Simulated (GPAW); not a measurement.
# Co K ELNES/XANES of TlCo2Se2 (I4/mmm) from DFT, part 2 of 3

What does one-electron theory with a core hole give for the Co K edge of TlCo2Se2 (I4/mmm)?

GPAW 26.7.0; X-ray absorption from dipole matrix elements to empty bands, plane-wave PAW LDA.

So far. Step 2 (The field without a hole): The mesh shows no gap, so the system is treated as a metal and the core electron is put at the Fermi level (neutral cell). Step 3 (Supercell without a hole, the energy reference): The iterations didn't settle within their limit, so this step gives no result.

## Step 4: Spectrum with XCH, Co atom 4

The holes are 5.4 Å apart. In GPAW the data set carries the hole's charge, so charge=0 means a charged cell and charge=-1 a neutral one. The excited electron is kept in the cell, where it fills the lowest empty states and screens the hole. After the field has converged, empty bands are computed with the density fixed and the dipole matrix elements are summed.

The absorber has 4 Se at 2.37 Å (tetrahedral, site symmetry -4m2).

Input file xas.py:

```python
import numpy as np
from ase import Atoms
from ase.parallel import parprint, paropen
from gpaw import GPAW, PW, FermiDirac, Mixer, MixerDif, setup_paths
from gpaw.test import gen
setup_paths.insert(0, '.')
gen('Co', name='fch1s', xcname='LDA', corehole=(1, 0, 1), write_xml=True)
from gpaw.mpi import world
world.barrier()

atoms = Atoms('Tl2Se4Co4',
    cell=[[3.8314, -3.8314, 0],
     [3.8314, 3.8314, 0],
     [-1.9157, 1.9157, 6.72005]],
    scaled_positions=[[0, 0, 0],
     [0.5, 0.5, 0],
     [0.6463, 0, 0.2926],
     [0.1463, 0.5, 0.2926],
     [0.3537, 0, 0.7074],
     [0.8537, 0.5, 0.7074],
     [0.5, 0.25, 0.5],
     [0, 0.75, 0.5],
     [0, 0.25, 0.5],
     [0.5, 0.75, 0.5]],
    magmoms=[0.0, 0.0, 0.0, 0.0, 0.0, 0.0, 3.0, 3.0, -3.0, -3.0],
    pbc=True)
atoms.calc = calc = GPAW(legacy_gpaw=True, mode=PW(430, force_complex_dtype=True), xc='LDA', setups={6: 'fch1s'},
    kpts={'size': (3, 3, 3), 'gamma': True}, occupations=FermiDirac(0.1),
    charge=-1, mixer=MixerDif(0.05, 8, 50), maxiter=150,
    convergence={'density': 0.0001, 'eigenstates': 1e-6}, txt='scf.txt')
energy = atoms.get_potential_energy() + calc.get_reference_energy()
ef = calc.get_fermi_level()
out = dict(energy=energy, fermi=ef, forces=atoms.get_forces().tolist(), magmoms=atoms.get_magnetic_moments().tolist())
parprint(f'all-electron energy {energy:.4f} eV, Fermi level {ef:.4f} eV')
ev = np.array([[calc.get_eigenvalues(k, s) for k in range(len(calc.get_ibz_k_points()))] for s in range(calc.get_number_of_spins())])
out['homo'], out['lumo'], out['counts'] = ev[ev < ef].max(), ev[ev > ef].min(), sorted(set((ev < ef).sum((0, 2)).tolist()))
out['filled'] = (ev[:, 0] < ef).sum(1).tolist()

from ase.units import Ha
from gpaw.xas import dipole_matrix_elements
nb = int(calc.get_number_of_electrons() / 2) + 140
top, nb = nb, nb + 8 + nb // 12
nscf = calc.fixed_density(kpts={'size': (4, 3, 4), 'gamma': True}, nbands=nb,
    convergence={'bands': top, 'eigenstates': 5e-3}, maxiter=60, txt='nscf.txt')
cell = atoms.cell.array
ops = [cell.T @ U.T @ np.linalg.inv(cell.T) for U in nscf.wfs.kd.symmetry.op_scc]
E = np.arange(-6, 34, 0.1)
fwhm = np.interp(E, [4, 25], [1.33, 3.5])
Y, X, zero, highest = 0, 0, 1e9, 1e9
for spin in range(nscf.get_number_of_spins()):
    wfs = nscf.wfs
    mine = wfs.bd.get_slice()  # this rank's bands
    A = dipole_matrix_elements(wfs.setups[6])
    eps = np.zeros((wfs.kd.nibzkpts, nb))
    d = np.zeros((3, A.shape[1], wfs.kd.nibzkpts, nb), complex)
    for kpt in wfs.kpt_u:
        if kpt.s == spin and 6 in kpt.P_ani:
            eps[kpt.k, mine] = kpt.eps_n * Ha
            d[:, :, kpt.k, mine] = (kpt.weight * wfs.nspins / 2) ** 0.5 * np.inner(A, kpt.P_ani[6])
    world.sum(eps)
    world.sum(d)
    T = np.einsum('amkn,bmkn->abkn', d, d.conj()).real
    T = sum(np.einsum('ai,ijkn,bj->abkn', R, T, R) for R in ops) / len(ops)
    empty = eps > ef
    zero, highest = min(zero, eps[empty].min()), min(highest, eps[:, top - 1].min())
    lines = [(eps, T, empty)] if spin == 0 else lines + [(eps, T, empty)]
for eps, T, empty in lines:
    f = np.einsum('aakn->akn', T).reshape(3, -1)
    x = eps.ravel() - zero
    w = np.interp(x, E, fwhm) / 2.35482
    g = np.exp(-0.5 * ((E[:, None] - x) / w) ** 2) / (w * (2 * np.pi) ** 0.5)
    Y = Y + (f * empty.ravel()) @ g.T
    X = X + (f * ~empty.ravel()) @ g.T
out.update(E=E.round(2).tolist(), xas=Y.tolist(), xes=X.tolist(), zero=zero, valid=highest - zero, nk=len(eps), nb=nb)
for i in range(0, len(E), 10):
    parprint(f'{E[i]:7.2f}', *(f'{v:10.3e}' for v in Y[:, i]))
import json
with paropen('out.json', 'w') as f:
    json.dump(out, f)
```

Started as:

```sh
> OMP_NUM_THREADS=1 mpirun -n 4 gpaw python xas.py
```

Numbers of over 12 decimals in the logs are rounded to 6 here.

What it wrote:

```text
Input parameters:
  charge: -1
  convergence: {density: 0.0001,
                eigenstates: 1e-06}
  kpts: {gamma: True,
         size: (3, 3, 3)}
  maxiter: 150
  mixer: {backend: pulay,
          beta: 0.05,
          method: difference,
          nmaxold: 8,
          weight: 50}
  mode: {ecut: 430.0,
         force_complex_dtype: True,
         name: pw}
  occupations: {fixmagmom: False,
                name: fermi-dirac,
                width: 0.1}
  setups: {6: fch1s}

Initialize ...

[... PAW data sets ...]

Reference energy: -1507185.143975  # eV

Spin-polarized calculation.
Initial magnetic moment: 0.000000

[... convergence settings ...]
Symmetries present (total): 2
  [... symmetry matrices ...]

27 k-points: 3 x 3 x 3 Monkhorst-Pack grid
10 k-points in the irreducible part of the Brillouin zone
       k-points in crystal coordinates                weights
   0:     0.00000000    0.00000000    0.00000000          1/27
   1:     0.00000000    0.00000000    0.33333333          2/27
   2:     0.00000000    0.33333333    0.00000000          2/27
   3:     0.00000000    0.33333333    0.33333333          4/27
   4:     0.33333333    0.00000000   -0.33333333          2/27
   5:     0.33333333    0.00000000    0.00000000          2/27
   6:     0.33333333    0.00000000    0.33333333          2/27
   7:     0.33333333    0.33333333   -0.33333333          4/27
   8:     0.33333333    0.33333333    0.00000000          4/27
   9:     0.33333333    0.33333333    0.33333333          4/27

Wave functions: Plane wave expansion
  Cutoff energy: 430.000 eV
  Number of coefficients (min, max): 3977, 4003
  Pulay-stress correction: 0.000000 eV/Ang^3 (de/decut=0.000000)
  Using FFTW library
  Wavefunction extrapolation:
    Improved wavefunction reuse through dual PAW basis

Occupation numbers: Fermi-Dirac:
  width: 0.1000  # eV

Eigensolver
   Davidson(niter=2)

Densities:
  Coarse grid: 27*27*35 grid
  Fine grid: 54*54*70 grid
  Total Charge: 0.000000

Density mixing:
  Method: difference
  Backend: pulay
  Linear mixing parameter: 0.05
  old densities: 8
  Width of damping distribution: 1.1
  Damping of long wavelength oscillations: 50

[... Hamiltonian set-up ...]
Number of atoms: 10
Number of atomic orbitals: 70
Number of bands in calculation: 57
Number of valence electrons: 87
Bands to converge: occupied

... initialized

Initializing position-dependent things.

Density initialized from atomic densities
Creating initial wave functions:
  57 bands from LCAO basis set

               Co
        Se        Se
         Co        Co
             Coe

            Se
        Tl        Tl

Atomic positions and initial magnetic moments

Positions:
   0 Tl     0.000000    0.000000    0.000000    ( 0.0000,  0.0000,  0.0000)
   1 Tl     3.831400    0.000000    0.000000    ( 0.0000,  0.0000,  0.0000)
   2 Se     1.915700   -1.915700    1.966287    ( 0.0000,  0.0000,  0.0000)
   3 Se     1.915700    1.915700    1.966287    ( 0.0000,  0.0000,  0.0000)
   4 Se     0.000000   -0.000000    4.753763    ( 0.0000,  0.0000,  0.0000)
   5 Se     3.831400   -0.000000    4.753763    ( 0.0000,  0.0000,  0.0000)
   6 Co     1.915700    0.000000    3.360025    ( 0.0000,  0.0000,  3.0000)
   7 Co     1.915700    3.831400    3.360025    ( 0.0000,  0.0000,  3.0000)
   8 Co     0.000000    1.915700    3.360025    ( 0.0000,  0.0000, -3.0000)
   9 Co     3.831400    1.915700    3.360025    ( 0.0000,  0.0000, -3.0000)

Unit cell:
           periodic     x           y           z      points  spacing
  1. axis:    yes    3.831400   -3.831400    0.000000    27     0.1861
  2. axis:    yes    3.831400    3.831400    0.000000    27     0.2007
  3. axis:    yes   -1.915700    1.915700    6.720050    35     0.1920

  Lengths:   5.418418   5.418418   7.245611
  Angles:   90.000000 111.956980  90.000000

Effective grid spacing dv^(1/3) = 0.1977

[...]
iter:  92  -104.844361c  -6.38c -3.72    -0.1114
iter:  93  -104.844303c  -6.47c -3.77    -0.1170
iter:  94  -104.844126c  -5.93  -3.86    -0.1275
iter:  95  -104.844086c  -5.80  -3.92    -0.1336
iter:  96  -104.844036c  -6.19c -4.13c   -0.1352

Converged after 96 iterations.

Dipole moment: (0.003278, 0.003278, -0.000000) |e|*Ang

Total magnetic moment: (0.000000, 0.000000, -0.135238)
Local magnetic moments:
   0 Tl ( 0.000000,  0.000000, -0.000148)
   1 Tl ( 0.000000,  0.000000, -0.000148)
   2 Se ( 0.000000,  0.000000, -0.002081)
   3 Se ( 0.000000,  0.000000, -0.002081)
   4 Se ( 0.000000,  0.000000, -0.002081)
   5 Se ( 0.000000,  0.000000, -0.002081)
   6 Co ( 0.000000,  0.000000, -0.121789)
   7 Co ( 0.000000,  0.000000,  0.367101)
   8 Co ( 0.000000,  0.000000, -0.186090)
   9 Co ( 0.000000,  0.000000, -0.171195)

Energy contributions relative to reference atoms: (reference = -1507185.143975)

Kinetic:       +134.968696
Potential:     -125.190567
External:        +0.000000
XC:            -115.246028
Entropy (-ST):   -0.439759
Local:           +0.843742
SIC:             +0.000000
--------------------------
Free energy:   -105.063916
Extrapolated:  -104.844036

Spin contamination: 0.541142 electrons
Showing only first 2 kpts
                      Up                     Down
 Kpt  Band  Eigenvalues  Occupancy  Eigenvalues  Occupancy
  0    41      6.74912    0.99764      6.80133    0.99603
  0    42      7.05847    0.95048      6.98019    0.97674
  0    43      7.22650    0.78148      7.16595    0.86758
  0    44      7.42818    0.32245      7.48828    0.20693

  1    41      6.67842    0.99884      6.73197    0.99801
  1    42      7.19451    0.83120      7.02558    0.96386
  1    43      7.23175    0.77237      7.24422    0.74970
  1    44      7.37313    0.45212      7.42256    0.33485

Fermi level: 7.35392

No gap
No difference between direct/indirect transitions

Forces in eV/Ang:
  0 Tl   -0.01496   -0.01496    0.00000
  1 Tl    0.01496    0.01496    0.00000
  2 Se   -0.00080   -0.30261    0.99272
  3 Se    0.00080    0.30261    0.99272
  4 Se   -0.30261   -0.00080   -0.99272
  5 Se    0.30261    0.00080   -0.99272
  6 Co    0.00011    0.00011    0.00000
  7 Co   -0.00010   -0.00010    0.00000
  8 Co    0.00011    0.00011    0.00000
  9 Co   -0.00009   -0.00009    0.00000
Scalar-relativistic atomic LDA calculation for Co (Cobalt, Z=27)
Core hole in 1s state (1s occupation: 1.0)
600 radial gridpoints.
|------------------------------------------------|
|------------------------------------------------|
[... the atom generator's iteration count ...]

Energy contributions:
-------------------------
Kinetic:    +1117.527765
XC:           -49.533280
Potential:  -2174.368641
-------------------------
Total:      -1106.374157

state      eigenvalue         ekin         rmax
-----------------------------------------------
1s^1.0 :  -290.074414   367.184648        0.037
2s^2.0 :   -35.766375    70.465480        0.209
2p^6.0 :   -31.568416    70.010072        0.166
3s^2.0 :    -4.531985    15.727089        0.647
3p^6.0 :    -3.199134    14.176885        0.646
3d^7.0 :    -0.908936     9.869605        0.615
4s^2.0 :    -0.553139     1.874503        2.055
4p^0.0 :    -0.331654     1.233177        2.485
-----------------------------------------------
(units: Bohr and Hartree)

Generating PAW setup
Kinetic energy of the core from tauc = 1052.72427146323
Cutoffs:
rc(s)=1.900
rc(p)=2.000
rc(d)=1.900
rc(vbar)=1.710
rc(comp)=1.900
rc(nct)=2.000

Kinetic energy of the core states: 1044.691527
Charge: 1.0
Core electrons: 17.0
Valence electrons: 9.0
Pseudo-core charge: 0.800532
Shape function alpha=2.770
Pseudo-electron charge 4.516357
state    eigenvalue         norm
--------------------------------
4s(2) :    -0.553139     1.014595
*s    :     0.446861
4p(0) :    -0.331654     0.998497
*p    :     0.668346
3d(7) :    -0.908936     0.240948
*d    :     0.091064
--------------------------------

Diagonalizing with gridspacing h=0.050

state   all-electron     PAW
-------------------------------
4s:      -0.553139    -0.553334
4p:      -0.331654    -0.331796
3d:      -0.908936    -0.909580
*f:                   -0.020264
-------------------------------
all-electron energy -1507289.9880 eV, Fermi level 7.3539 eV
  -6.00  1.638e-33  1.638e-33  3.042e-33
  -5.00  6.165e-26  6.165e-26  1.111e-25
  -4.00  1.042e-19  1.042e-19  1.856e-19
  -3.00  8.035e-15  8.035e-15  1.452e-14
  -2.00  2.905e-11  2.905e-11  5.502e-11
  -1.00  5.196e-09  5.196e-09  1.059e-08
  -0.00  5.228e-08  5.228e-08  1.105e-07
[...]
31.00  4.235e-07  4.235e-07  4.363e-07
  32.00  4.530e-07  4.530e-07  4.622e-07
  33.00  4.736e-07  4.736e-07  4.701e-07
```

It took 5.3 min on 4 MPI ranks of Intel Xeon Platinum 8488C (Sapphire Rapids), shared host; peak memory 0.58 GiB.

The Co K spectrum, Co atom 4, excited-electron core hole (neutral cell) (energy from the lowest empty level; intensity scaled to a mean of 1 over the first 20 eV; polarised curves are means over the symmetry-equivalent atoms):

```tsv
E (eV)	isotropic	ε ⊥ c	ε ∥ c
-2.0	0.00	0.00	0.00
-0.5	0.09	0.06	0.13
1.0	0.19	0.17	0.24
2.5	0.26	0.26	0.27
4.0	0.23	0.20	0.29
5.5	0.85	0.71	1.15
7.0	1.41	1.51	1.22
8.5	1.16	1.31	0.86
10.0	1.02	0.82	1.41
11.5	1.26	1.23	1.30
13.0	1.36	1.38	1.30
14.5	1.43	1.50	1.28
16.0	1.39	1.45	1.28
17.5	1.24	1.31	1.09
19.0	1.25	1.26	1.23
20.5	1.30	1.22	1.46
22.0	1.25	1.17	1.42
23.5	1.28	1.27	1.30
25.0	1.24	1.28	1.16
26.5	1.15	1.18	1.07
28.0	1.08	1.11	1.03
29.5	1.08	1.08	1.06
31.0	1.16	1.15	1.18
```

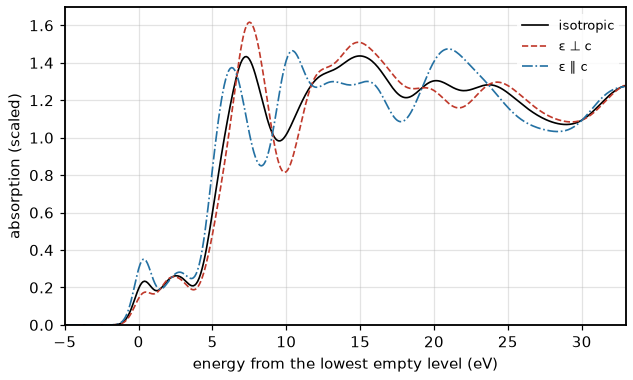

The Co K edge, Co atom 4, excited-electron core hole (neutral cell): main maxima at 7.3, 15.0 and 20.1 eV.

Main maxima below 30 eV (height): 0.4 eV (0.23), 2.6 eV (0.26), 7.3 eV (1.43), 15.0 eV (1.44), 20.1 eV (1.30) and 23.7 eV (1.28). A K edge sees empty p states. The first eV above the zero hold little dipole weight, as the lowest empty bands are of d character; the main edge, of 4p character, rises through 0.6 near 5 eV above the zero.

## Step 5: Cell without a hole, the energy reference

The cell and mesh change for the next run, so it gets a reference energy of its own.

Input file scf.py:

```python
import numpy as np
from ase import Atoms
from ase.parallel import parprint, paropen
from gpaw import GPAW, PW, FermiDirac, Mixer, MixerDif, setup_paths
from gpaw.test import gen
setup_paths.insert(0, '.')
gen('Co', name='nch1s', xcname='LDA', corehole=(1, 0, 0), write_xml=True)
from gpaw.mpi import world
world.barrier()

atoms = Atoms('TlSe2Co2',
    cell=[[0, -3.8314, 0],
     [-3.8314, 0, 0],
     [1.9157, -1.9157, -6.72005]],
    scaled_positions=[[0, 0, 0],
     [0.6463, 0.3537, 0.7074],
     [0.3537, 0.6463, 0.2926],
     [0.25, 0.25, 0.5],
     [0.75, 0.75, 0.5]],
    magmoms=[0.0, 0.0, 0.0, 3.0, -3.0],
    pbc=True)
atoms.calc = calc = GPAW(legacy_gpaw=True, mode=PW(430, force_complex_dtype=True), xc='LDA', setups={3: 'nch1s'},
    kpts={'size': (5, 5, 5), 'gamma': True}, occupations=FermiDirac(0.1),
    charge=0, mixer=MixerDif(0.05, 8, 50), maxiter=150,
    convergence={'density': 0.0001, 'eigenstates': 1e-6}, txt='scf.txt')
energy = atoms.get_potential_energy() + calc.get_reference_energy()
ef = calc.get_fermi_level()
out = dict(energy=energy, fermi=ef, forces=atoms.get_forces().tolist(), magmoms=atoms.get_magnetic_moments().tolist())
parprint(f'all-electron energy {energy:.4f} eV, Fermi level {ef:.4f} eV')
ev = np.array([[calc.get_eigenvalues(k, s) for k in range(len(calc.get_ibz_k_points()))] for s in range(calc.get_number_of_spins())])
out['homo'], out['lumo'], out['counts'] = ev[ev < ef].max(), ev[ev > ef].min(), sorted(set((ev < ef).sum((0, 2)).tolist()))
out['filled'] = (ev[:, 0] < ef).sum(1).tolist()
import json
with paropen('out.json', 'w') as f:
    json.dump(out, f)
```

Started as:

```sh
> OMP_NUM_THREADS=1 mpirun -n 4 gpaw python scf.py
```

What it wrote:

```text
Input parameters:
  convergence: {density: 0.0001,
                eigenstates: 1e-06}
  kpts: {gamma: True,
         size: (5, 5, 5)}
  maxiter: 150
  mixer: {backend: pulay,
          beta: 0.05,
          method: difference,
          nmaxold: 8,
          weight: 50}
  mode: {ecut: 430.0,
         force_complex_dtype: True,
         name: pw}
  occupations: {fixmagmom: False,
                name: fermi-dirac,
[...]
<dir> UserWarning: Initial realspace grid (20,20,35) inconsistent with symmetries.
  warnings.warn(
<dir> UserWarning: Using symmetrized grid: (35,35,35).

  warnings.warn('Using symmetrized grid: ({},{},{}).\n'.format(*N_c))
<dir> UserWarning: Initial realspace grid (20,20,35) inconsistent with symmetries.
  warnings.warn(
<dir> UserWarning: Using symmetrized grid: (35,35,35).

  warnings.warn('Using symmetrized grid: ({},{},{}).\n'.format(*N_c))
all-electron energy -757489.4636 eV, Fermi level 7.4186 eV
[key lines of the parts left out:]
Converged after 18 iterations.
Dipole moment: (-0.000001, -0.000001, 0.000000) |e|*Ang
Free energy:    -30.844942
Fermi level: 7.41863
```

The job ended after 33 s (4 MPI ranks; peak memory 0.42 GiB; 2.2 min of CPU time).

[end of part 2 of 3]

[Banner, clock and machine lines of the logs are left out without a mark of their own.]

[Logs are printed without paths, hosts, clocks, repeated set-up lines and the standing remarks that a program may print on its own settings, such as how far it seeks lower states.]

[Hosts, paths, dates, database ids (printed as entryN), source tags and the programs' standing remarks are cut or masked in the printed files.]

[Lists of maxima count a maximum above −3 eV only where it reaches 4 % of the highest in the window and stands out from its surroundings by 2 % of it (1.5 % where it reaches 55 %); shoulders and weaker maxima are passed over, and of the rest the first, up to two pre-edge ones and the few strongest are named.]
